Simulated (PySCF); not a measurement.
**C2H8AlN: core binding energies at several levels of theory**

Aim: compute the core binding energies of C2H8AlN (`C[NH][AlH][CH3]`) at several levels, and see how far they spread and what each costs.

Programs: PySCF 2.14.0, with density-fitted response routines of our own. Each step states its level of theory. These are calculated values for one molecule in the gas phase, unless marked as measured. Atoms count from 0, in the outputs and in this text.

### Step 1. Starting geometry

12 atoms, charge 0, multiplicity 1; geometry from: GFN2-xTB. The atoms were then displaced at random by about 0.01 Å, so the start is not that level's minimum.

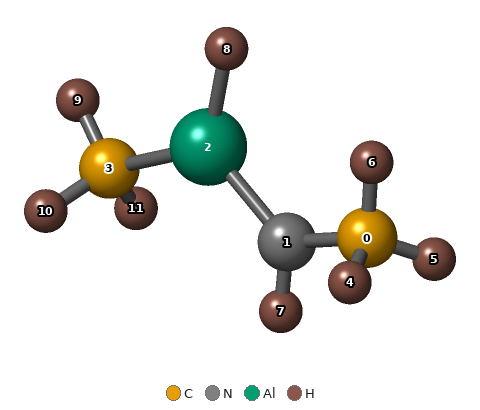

As it starts; carbon amber, nitrogen grey, aluminium teal, hydrogen brown, atoms numbered.

### Step 2. Optimising the geometry at PBE0-D3(BJ)/def2-SVP

What the job is given:

```
{"job": {"xc": "PBE0", "basis": "def2-SVP", "d3": "d3bj", "grid": 1, "shake": 0.01, "kind": "geom"}, "charge": 0, "multiplicity": 1}
C      2.289980    -0.090620     0.266780
N      0.845730    -0.074410     0.605800
Al    -0.593050     0.092190    -0.468670
C     -2.415120     0.042970     0.188940
H      2.795250     0.761800     0.726630
H      2.755490    -0.992900     0.559380
H      2.370280     0.039070    -0.818470
H      0.755690    -0.171540     1.607760
H     -0.245040     0.285590    -1.935770
H     -3.174230    -0.042570    -0.615420
H     -2.727940     0.932130     0.772610
H     -2.617340    -0.810000     0.866110
```

Started as:

```bash
OMP_NUM_THREADS=1 python probes_run.py task.json out
```

One launch serves the whole session: the jobs run in the order shown.

Output:

```text
step   0  E = -377.77623498  max force = 0.046130
step   1  E = -377.78147936  max force = 0.006911
step   2  E = -377.78174601  max force = 0.003999
step   3  E = -377.78200593  max force = 0.000918
step   4  E = -377.78201597  max force = 0.000316
optimisation converged
```

Run time: 14 s. Hardware: 1 thread of Arm Neoverse V2, shared host; peak memory 0.4 GiB.

The steps of the relaxation:

```tsv
step	energy from step 0 (eV)	largest force component (eV/Å)
0	0.0000	2.3721
1	-0.1427	0.3554
2	-0.1500	0.2056
3	-0.1570	0.0472
4	-0.1573	0.0162
```

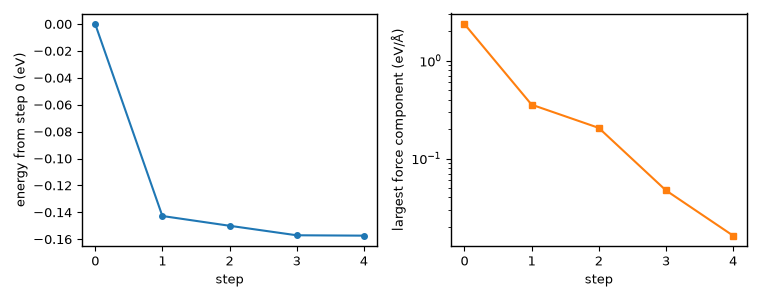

Energy and largest force along the relaxation.

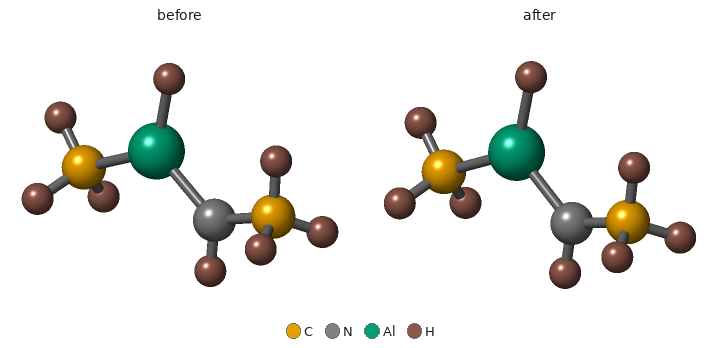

The geometry before (left) and after (right).

Close pairs (by a distance rule), those that changed most:

```tsv
bond	before (Å)	after (Å)	change (Å)
Al2–H8	1.520	1.592	+0.072
C0–H5	1.057	1.106	+0.050
C0–N1	1.484	1.443	-0.040
N1–Al2	1.803	1.781	-0.022
Al2–C3	1.938	1.957	+0.019
C0–H4	1.092	1.106	+0.014
C3–H9	1.109	1.101	-0.008
C0–H6	1.096	1.102	+0.006
```

The final coordinates are the input of the step that follows.

```tsv
at the end point	value
point group (found at 0.08 Å tolerance)	C1
rotational constants (GHz, main isotopes)	19.806, 2.593, 2.361
dipole moment (D)	1.24
```

### Step 3. Core-electron binding energies: SCAN, X2C

What the job is given:

```
{"job": {"kind": "xps"}, "charge": 0, "multiplicity": 1}
C      2.216323    -0.062902     0.301600
N      0.803300    -0.080936     0.595645
Al    -0.570940     0.083979    -0.525569
C     -2.390981     0.035791     0.191836
H      2.750277     0.766858     0.802135
H      2.728106    -0.999614     0.592248
H      2.375289     0.063363    -0.781111
H      0.627754    -0.199375     1.589396
H     -0.193342     0.270794    -2.060487
H     -3.151513    -0.057815    -0.599363
H     -2.620510     0.956653     0.755368
H     -2.532135    -0.805556     0.891000
```

Level: delta-SCF UKS SCAN, pcX-2 on the ionised atom, pcseg-1 elsewhere, spin-free X2C.

Output:

```text
ground state, core basis on atom 0 (C), 131 functions
  cycle   1  E = -378.48017633  |g| = 6.48e-01
  cycle   2  E = -378.24965488  |g| = 1.11e+00
  cycle   3  E = -378.57362207  |g| = 2.19e-01
  cycle   4  E = -378.58607688  |g| = 4.53e-02
  cycle   5  E = -378.58663973  |g| = 1.25e-02
  cycle   6  E = -378.58668673  |g| = 2.31e-03
  cycle   7  E = -378.58668918  |g| = 1.04e-03
  cycle   8  E = -378.58668966  |g| = 3.76e-04
  E(ground) = -378.62463365 Eh
hole in C 1s of atom 0
  cycle   1  E = -367.32578694  |g| = 1.50e+00
  cycle   2  E = -366.21369984  |g| = 2.04e+00
  cycle   3  E = -367.78256450  |g| = 4.38e-01
  cycle   4  E = -367.83245014  |g| = 3.10e-01
  cycle   5  E = -367.87793827  |g| = 7.08e-02
  cycle   6  E = -367.87973806  |g| = 2.30e-02
  cycle   7  E = -367.87998911  |g| = 9.42e-03
  cycle   8  E = -367.88004683  |g| = 3.11e-03
  cycle   9  E = -367.88005971  |g| = 1.46e-03
  cycle  10  E = -367.88006200  |g| = 3.40e-04
  E(ion) = -367.91717515 Eh   <S^2> = 0.7713   hole on atom = 1.000   binding energy = 291.365 eV
ground state, core basis on atom 1 (N), 131 functions
  cycle   1  E = -378.60176542  |g| = 7.41e-02
  cycle   2  E = -378.60170060  |g| = 2.71e-02
  cycle   3  E = -378.60159099  |g| = 3.57e-02
  cycle   4  E = -378.60185549  |g| = 5.99e-03
  cycle   5  E = -378.60186445  |g| = 6.41e-04
  cycle   6  E = -378.60186407  |g| = 7.96e-05
  E(ground) = -378.63850408 Eh
hole in N 1s of atom 1
  cycle   1  E = -363.04504987  |g| = 1.87e+00
  cycle   2  E = -362.42682923  |g| = 2.07e+00
  cycle   3  E = -363.71775888  |g| = 3.59e-01
  cycle   4  E = -363.75577421  |g| = 9.43e-02
  cycle   5  E = -363.75929700  |g| = 4.72e-02
  cycle   6  E = -363.76056339  |g| = 7.20e-03
  cycle   7  E = -363.76058802  |g| = 2.84e-03
  cycle   8  E = -363.76059318  |g| = 1.21e-03
  cycle   9  E = -363.76059451  |g| = 3.42e-04
  E(ion) = -363.79664314 Eh   <S^2> = 0.7656   hole on atom = 1.000   binding energy = 403.868 eV
ground state, core basis on atom 2 (Al), 142 functions
  cycle   1  E = -378.65992339  |g| = 2.41e-01
  cycle   2  E = -378.65999963  |g| = 4.18e-02
  cycle   3  E = -378.65997119  |g| = 3.33e-02
  cycle   4  E = -378.66011689  |g| = 1.42e-02
  cycle   5  E = -378.66016183  |g| = 1.41e-03
  cycle   6  E = -378.66016330  |g| = 2.17e-04
  E(ground) = -378.66207361 Eh
hole in Al 1s of atom 2
  cycle   1  E = -320.10452158  |g| = 3.97e+00
  cycle   2  E = -320.03853555  |g| = 2.09e+00
  cycle   3  E = -320.63216385  |g| = 9.10e-01
  cycle   4  E = -320.98853190  |g| = 4.83e-01
  cycle   5  E = -321.08871976  |g| = 1.64e-01
  cycle   6  E = -321.10282133  |g| = 4.46e-02
  cycle   7  E = -321.10374359  |g| = 1.62e-02
  cycle   8  E = -321.10388825  |g| = 3.86e-03
  cycle   9  E = -321.10389660  |g| = 1.68e-03
  cycle  10  E = -321.10389816  |g| = 6.93e-04
  cycle  11  E = -321.10389969  |g| = 4.14e-04
  E(ion) = -321.10998856 Eh   <S^2> = 0.7534   hole on atom = 1.000   binding energy = 1566.072 eV
hole in Al 2p of atom 2
  cycle   1  E = -375.43849917  |g| = 1.07e+00
  cycle   2  E = -375.21928023  |g| = 1.05e+00
  cycle   3  E = -375.57223961  |g| = 5.00e-01
  cycle   4  E = -375.70681671  |g| = 1.26e-01
  cycle   5  E = -375.71262000  |g| = 5.40e-02
  cycle   6  E = -375.71414651  |g| = 2.16e-02
  cycle   7  E = -375.71441551  |g| = 5.71e-03
  cycle   8  E = -375.71444314  |g| = 2.36e-03
  cycle   9  E = -375.71445320  |g| = 1.71e-03
  cycle  10  E = -375.71446183  |g| = 1.11e-03
  cycle  11  E = -375.71446596  |g| = 3.85e-04
  E(ion) = -375.72389427 Eh   <S^2> = 0.7650   hole on atom = 1.003   binding energy = 79.952 eV
  2p3/2 = 79.512 eV   2p1/2 = 80.062 eV
ground state, core basis on atom 3 (C), 131 functions
  cycle   1  E = -378.58739309  |g| = 5.87e-02
  cycle   2  E = -378.58730099  |g| = 2.78e-02
  cycle   3  E = -378.58728018  |g| = 2.97e-02
  cycle   4  E = -378.58749157  |g| = 5.10e-03
  cycle   5  E = -378.58749738  |g| = 8.02e-04
  cycle   6  E = -378.58749766  |g| = 8.85e-05
  E(ground) = -378.62569319 Eh
hole in C 1s of atom 3
  cycle   1  E = -367.37551149  |g| = 1.50e+00
  cycle   2  E = -366.86512179  |g| = 1.69e+00
  cycle   3  E = -367.89768011  |g| = 3.30e-01
  cycle   4  E = -367.89701418  |g| = 2.98e-01
  cycle   5  E = -367.94292970  |g| = 5.15e-02
  cycle   6  E = -367.94420377  |g| = 9.29e-03
  cycle   7  E = -367.94423418  |g| = 6.00e-03
  cycle   8  E = -367.94425351  |g| = 1.39e-03
  cycle   9  E = -367.94425572  |g| = 5.50e-04
  cycle  10  E = -367.94425622  |g| = 1.56e-04
  E(ion) = -367.98174250 Eh   <S^2> = 0.7665   hole on atom = 1.000   binding energy = 289.637 eV
```

Wall time 21 s (1 thread of Arm Neoverse V2, shared host); peak memory 0.46 GiB.

Binding energies by hole, beside the orbital energy of the ground state; the difference holds orbital relaxation and, for a density functional, its self-interaction error:

```tsv
hole	stands for	environment	ΔSCF (eV; 2p as the shell's mean)	−ε (eV)	⟨S²⟩
C1s on C0	C0	methyl carbon bonded to N	291.36	274.1	0.771
N1s on N1	N1	nitrogen bonded to C, Al, H	403.87	385.2	0.766
Al1s on Al2	Al2	aluminium bonded to C, N, H	1566.07	1517.3	0.753
Al2p on Al2	Al2	aluminium bonded to C, N, H	79.70	69.9	0.765
C1s on C3	C3	methyl carbon bonded to Al	289.64	272.7	0.767
```

With the spin-orbit splitting: Al2 2p3/2 79.51, 2p1/2 80.06 eV. The table gives each 2p level as the mean over the whole 2p shell (two parts 2p3/2, one part 2p1/2), which differs a little from the single hole in the log.

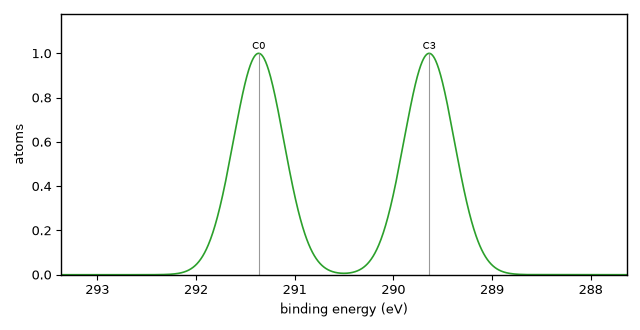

The C1s photoelectron lines, weighted by the number of atoms. Lines are broadened to a width of 0.60 eV (Gaussian).

### Step 4. Core holes by ΔSCF: B3LYP, X2C

Same as in step 3 but for these lines:

```diff
@@ -1,2 +1,2 @@
-{"job": {"kind": "xps"}, "charge": 0, "multiplicity": 1}
+{"job": {"kind": "xps", "xc": "B3LYP"}, "charge": 0, "multiplicity": 1}
 C      2.216323    -0.062902     0.301600
```

With the program's defaults for keys left out, this is: delta-SCF UKS B3LYP, pcX-2 on the ionised atom, pcseg-1 elsewhere, spin-free X2C.

Output:

```text
ground state, core basis on atom 0 (C), 131 functions
  cycle   1  E = -378.63001002  |g| = 5.55e-01
  cycle   2  E = -378.51369270  |g| = 8.76e-01
  cycle   3  E = -378.70343057  |g| = 1.31e-01
  cycle   4  E = -378.70736767  |g| = 3.64e-02
  cycle   5  E = -378.70769893  |g| = 5.78e-03
  cycle   6  E = -378.70770998  |g| = 1.32e-03
  cycle   7  E = -378.70770879  |g| = 4.18e-04
  E(ground) = -378.70786199 Eh
hole in C 1s of atom 0
  cycle   1  E = -367.44999552  |g| = 1.51e+00
  cycle   2  E = -366.87501512  |g| = 1.77e+00
  cycle   3  E = -367.96443578  |g| = 2.76e-01
  cycle   4  E = -367.99231448  |g| = 9.62e-02
  cycle   5  E = -367.99670390  |g| = 3.40e-02
  cycle   6  E = -367.99729264  |g| = 5.51e-03
  cycle   7  E = -367.99730734  |g| = 3.06e-03
  cycle   8  E = -367.99731337  |g| = 1.02e-03
  cycle   9  E = -367.99731372  |g| = 2.66e-04
  E(ion) = -367.99758885 Eh   <S^2> = 0.7604   hole on atom = 1.000   binding energy = 291.441 eV
ground state, core basis on atom 1 (N), 131 functions
  cycle   1  E = -378.72139639  |g| = 5.37e-02
  cycle   2  E = -378.72130324  |g| = 2.89e-02
  cycle   3  E = -378.72129795  |g| = 2.92e-02
  cycle   4  E = -378.72147260  |g| = 1.91e-03
  cycle   5  E = -378.72147315  |g| = 3.45e-04
  E(ground) = -378.72165430 Eh
hole in N 1s of atom 1
  cycle   1  E = -363.17395795  |g| = 1.88e+00
  cycle   2  E = -362.66072954  |g| = 2.03e+00
  cycle   3  E = -363.85517882  |g| = 2.85e-01
  cycle   4  E = -363.88000724  |g| = 6.98e-02
  cycle   5  E = -363.88193683  |g| = 2.84e-02
  cycle   6  E = -363.88236444  |g| = 3.85e-03
  cycle   7  E = -363.88237195  |g| = 1.77e-03
  cycle   8  E = -363.88237372  |g| = 5.83e-04
  cycle   9  E = -363.88237426  |g| = 1.47e-04
  E(ion) = -363.88256277 Eh   <S^2> = 0.7589   hole on atom = 1.000   binding energy = 403.792 eV
ground state, core basis on atom 2 (Al), 142 functions
  cycle   1  E = -378.75392810  |g| = 1.37e-01
  cycle   2  E = -378.75400572  |g| = 3.18e-02
  cycle   3  E = -378.75402297  |g| = 2.18e-02
  cycle   4  E = -378.75408734  |g| = 9.19e-03
  cycle   5  E = -378.75410615  |g| = 6.58e-04
  cycle   6  E = -378.75410658  |g| = 1.13e-04
  E(ground) = -378.75415760 Eh
hole in Al 1s of atom 2
  cycle   1  E = -320.22590579  |g| = 4.02e+00
  cycle   2  E = -320.38064535  |g| = 2.00e+00
  cycle   3  E = -320.89719815  |g| = 8.12e-01
  cycle   4  E = -321.13851713  |g| = 4.61e-01
  cycle   5  E = -321.23417689  |g| = 1.11e-01
  cycle   6  E = -321.24023074  |g| = 2.94e-02
  cycle   7  E = -321.24064564  |g| = 8.46e-03
  cycle   8  E = -321.24068610  |g| = 1.30e-03
  cycle   9  E = -321.24068768  |g| = 7.63e-04
  cycle  10  E = -321.24068870  |g| = 2.34e-04
  E(ion) = -321.24066714 Eh   <S^2> = 0.7525   hole on atom = 1.000   binding energy = 1565.022 eV
hole in Al 2p of atom 2
  cycle   1  E = -375.54042531  |g| = 1.08e+00
  cycle   2  E = -375.49029678  |g| = 9.28e-01
  cycle   3  E = -375.73609200  |g| = 3.88e-01
  cycle   4  E = -375.80952274  |g| = 1.00e-01
  cycle   5  E = -375.81343489  |g| = 3.27e-02
  cycle   6  E = -375.81401850  |g| = 9.36e-03
  cycle   7  E = -375.81406930  |g| = 1.88e-03
  cycle   8  E = -375.81407385  |g| = 9.18e-04
  cycle   9  E = -375.81407636  |g| = 6.00e-04
  cycle  10  E = -375.81407761  |g| = 2.51e-04
  E(ion) = -375.81405924 Eh   <S^2> = 0.7582   hole on atom = 1.003   binding energy = 80.004 eV
  2p3/2 = 79.723 eV   2p1/2 = 80.175 eV
ground state, core basis on atom 3 (C), 131 functions
  cycle   1  E = -378.70852676  |g| = 4.45e-02
  cycle   2  E = -378.70845715  |g| = 2.67e-02
  cycle   3  E = -378.70851252  |g| = 2.25e-02
  cycle   4  E = -378.70862716  |g| = 2.95e-03
  cycle   5  E = -378.70862945  |g| = 6.22e-04
  cycle   6  E = -378.70862937  |g| = 6.49e-05
  E(ground) = -378.70843072 Eh
hole in C 1s of atom 3
  cycle   1  E = -367.49930469  |g| = 1.51e+00
  cycle   2  E = -367.09372407  |g| = 1.65e+00
  cycle   3  E = -368.03300094  |g| = 2.55e-01
  cycle   4  E = -368.04723752  |g| = 1.64e-01
  cycle   5  E = -368.05969950  |g| = 2.78e-02
  cycle   6  E = -368.06006030  |g| = 4.32e-03
  cycle   7  E = -368.06007050  |g| = 2.23e-03
  cycle   8  E = -368.06007449  |g| = 6.66e-04
  cycle   9  E = -368.06007426  |g| = 1.85e-04
  E(ion) = -368.05990996 Eh   <S^2> = 0.7597   hole on atom = 1.000   binding energy = 289.761 eV
```

It took 23 s on 1 thread of Arm Neoverse V2, shared host; peak memory 0.56 GiB.

Binding energies by hole, beside the orbital energy of the ground state; the difference holds orbital relaxation and, for a density functional, its self-interaction error:

```tsv
hole	stands for	environment	ΔSCF (eV; 2p as the shell's mean)	−ε (eV)	⟨S²⟩
C1s on C0	C0	methyl carbon bonded to N	291.44	277.4	0.760
N1s on N1	N1	nitrogen bonded to C, Al, H	403.79	388.9	0.759
Al1s on Al2	Al2	aluminium bonded to C, N, H	1565.02	1526.4	0.752
Al2p on Al2	Al2	aluminium bonded to C, N, H	79.87	72.1	0.758
C1s on C3	C3	methyl carbon bonded to Al	289.76	276.1	0.760
```

With the spin-orbit splitting: Al2 2p3/2 79.72, 2p1/2 80.17 eV. The table gives each 2p level as the mean over the whole 2p shell (two parts 2p3/2, one part 2p1/2), which differs a little from the single hole in the log.

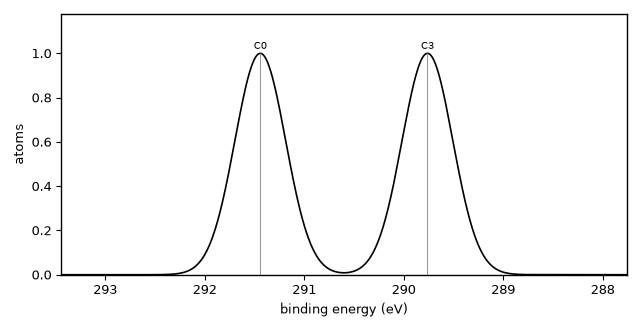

The C1s photoelectron lines, weighted by the number of atoms. Lines are broadened to a width of 0.60 eV (Gaussian).

### Step 5. Core-electron binding energies: PBE0, X2C

Same as in step 4 but for these lines:

```diff
@@ -1,2 +1,2 @@
-{"job": {"kind": "xps", "xc": "B3LYP"}, "charge": 0, "multiplicity": 1}
+{"job": {"kind": "xps", "xc": "PBE0"}, "charge": 0, "multiplicity": 1}
 C      2.216323    -0.062902     0.301600
```

Level: delta-SCF UKS PBE0, pcX-2 on the ionised atom, pcseg-1 elsewhere, spin-free X2C.

Output:

```text
ground state, core basis on atom 0 (C), 131 functions
  cycle   1  E = -378.33231167  |g| = 4.80e-01
  cycle   2  E = -378.27725956  |g| = 6.76e-01
  cycle   3  E = -378.38851219  |g| = 9.26e-02
  cycle   4  E = -378.39038780  |g| = 2.93e-02
  cycle   5  E = -378.39060091  |g| = 4.00e-03
  cycle   6  E = -378.39060547  |g| = 8.76e-04
  cycle   7  E = -378.39060648  |g| = 2.73e-04
  E(ground) = -378.39074189 Eh
hole in C 1s of atom 0
  cycle   1  E = -367.15583256  |g| = 1.51e+00
  cycle   2  E = -366.77158955  |g| = 1.61e+00
  cycle   3  E = -367.67469348  |g| = 2.56e-01
  cycle   4  E = -367.69987529  |g| = 6.37e-02
  cycle   5  E = -367.70167493  |g| = 2.45e-02
  cycle   6  E = -367.70199667  |g| = 3.49e-03
  cycle   7  E = -367.70200842  |g| = 1.57e-03
  cycle   8  E = -367.70201069  |g| = 1.10e-03
  cycle   9  E = -367.70201161  |g| = 3.16e-04
  E(ion) = -367.70224711 Eh   <S^2> = 0.7636   hole on atom = 1.000   binding energy = 290.849 eV
ground state, core basis on atom 1 (N), 131 functions
  cycle   1  E = -378.40480888  |g| = 7.34e-02
  cycle   2  E = -378.40476410  |g| = 2.53e-02
  cycle   3  E = -378.40471055  |g| = 3.01e-02
  cycle   4  E = -378.40489314  |g| = 2.48e-03
  cycle   5  E = -378.40489448  |g| = 2.85e-04
  E(ground) = -378.40504719 Eh
hole in N 1s of atom 1
  cycle   1  E = -362.87231054  |g| = 1.87e+00
  cycle   2  E = -362.49393138  |g| = 1.92e+00
  cycle   3  E = -363.55826188  |g| = 2.68e-01
  cycle   4  E = -363.58097181  |g| = 5.86e-02
  cycle   5  E = -363.58232558  |g| = 2.27e-02
  cycle   6  E = -363.58259879  |g| = 3.39e-03
  cycle   7  E = -363.58260470  |g| = 1.63e-03
  cycle   8  E = -363.58260643  |g| = 6.34e-04
  cycle   9  E = -363.58260716  |g| = 1.41e-04
  E(ion) = -363.58276530 Eh   <S^2> = 0.7610   hole on atom = 1.000   binding energy = 403.335 eV
ground state, core basis on atom 2 (Al), 142 functions
  cycle   1  E = -378.43706795  |g| = 1.77e-01
  cycle   2  E = -378.43707523  |g| = 2.96e-02
  cycle   3  E = -378.43695966  |g| = 3.48e-02
  cycle   4  E = -378.43721004  |g| = 6.33e-03
  cycle   5  E = -378.43721891  |g| = 4.11e-04
  E(ground) = -378.43729994 Eh
hole in Al 1s of atom 2
  cycle   1  E = -319.93877718  |g| = 4.02e+00
  cycle   2  E = -320.26735224  |g| = 1.86e+00
  cycle   3  E = -320.70117694  |g| = 7.01e-01
  cycle   4  E = -320.87866727  |g| = 3.96e-01
  cycle   5  E = -320.95058387  |g| = 8.60e-02
  cycle   6  E = -320.95422676  |g| = 2.09e-02
  cycle   7  E = -320.95443938  |g| = 5.97e-03
  cycle   8  E = -320.95445970  |g| = 9.45e-04
  cycle   9  E = -320.95446155  |g| = 6.28e-04
  cycle  10  E = -320.95446195  |g| = 2.86e-04
  E(ion) = -320.95447887 Eh   <S^2> = 0.7527   hole on atom = 1.000   binding energy = 1564.187 eV
hole in Al 2p of atom 2
  cycle   1  E = -375.23522281  |g| = 1.07e+00
  cycle   2  E = -375.25728886  |g| = 8.34e-01
  cycle   3  E = -375.45387362  |g| = 3.25e-01
  cycle   4  E = -375.50486254  |g| = 8.95e-02
  cycle   5  E = -375.50809225  |g| = 2.68e-02
  cycle   6  E = -375.50849304  |g| = 7.05e-03
  cycle   7  E = -375.50852555  |g| = 1.89e-03
  cycle   8  E = -375.50853556  |g| = 1.12e-03
  cycle   9  E = -375.50854155  |g| = 7.57e-04
  cycle  10  E = -375.50854434  |g| = 3.03e-04
  E(ion) = -375.50856246 Eh   <S^2> = 0.7626   hole on atom = 1.003   binding energy = 79.695 eV
  2p3/2 = 79.415 eV   2p1/2 = 79.864 eV
ground state, core basis on atom 3 (C), 131 functions
  cycle   1  E = -378.39145879  |g| = 5.91e-02
  cycle   2  E = -378.39142514  |g| = 2.15e-02
  cycle   3  E = -378.39139135  |g| = 2.49e-02
  cycle   4  E = -378.39153404  |g| = 1.98e-03
  cycle   5  E = -378.39153453  |g| = 3.82e-04
  E(ground) = -378.39136114 Eh
hole in C 1s of atom 3
  cycle   1  E = -367.20152657  |g| = 1.51e+00
  cycle   2  E = -366.92765612  |g| = 1.53e+00
  cycle   3  E = -367.73974408  |g| = 2.35e-01
  cycle   4  E = -367.75576267  |g| = 1.21e-01
  cycle   5  E = -367.76247734  |g| = 2.38e-02
  cycle   6  E = -367.76274476  |g| = 3.68e-03
  cycle   7  E = -367.76275527  |g| = 2.06e-03
  cycle   8  E = -367.76275808  |g| = 7.20e-04
  cycle   9  E = -367.76275820  |g| = 1.69e-04
  E(ion) = -367.76262635 Eh   <S^2> = 0.7628   hole on atom = 1.000   binding energy = 289.223 eV
```

Run time: 22 s. Hardware: 1 thread of Arm Neoverse V2, shared host; peak memory 0.55 GiB.

The holes in one table. −ε is the ground-state orbital energy:

```tsv
hole	stands for	environment	ΔSCF (eV; 2p as the shell's mean)	−ε (eV)	⟨S²⟩
C1s on C0	C0	methyl carbon bonded to N	290.85	278.7	0.764
N1s on N1	N1	nitrogen bonded to C, Al, H	403.33	390.8	0.761
Al1s on Al2	Al2	aluminium bonded to C, N, H	1564.19	1529.9	0.753
Al2p on Al2	Al2	aluminium bonded to C, N, H	79.56	72.7	0.763
C1s on C3	C3	methyl carbon bonded to Al	289.22	277.5	0.763
```

With the spin-orbit splitting: Al2 2p3/2 79.41, 2p1/2 79.86 eV. The table gives each 2p level as the mean over the whole 2p shell (two parts 2p3/2, one part 2p1/2), which differs a little from the single hole in the log.

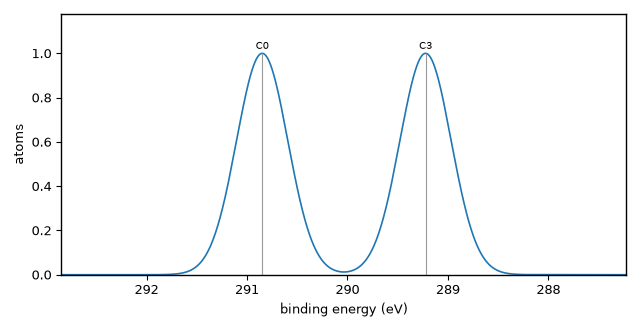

The C1s photoelectron lines, weighted by the number of atoms. Lines are broadened to a width of 0.60 eV (Gaussian).

(Part 1 of 3 ends here.)
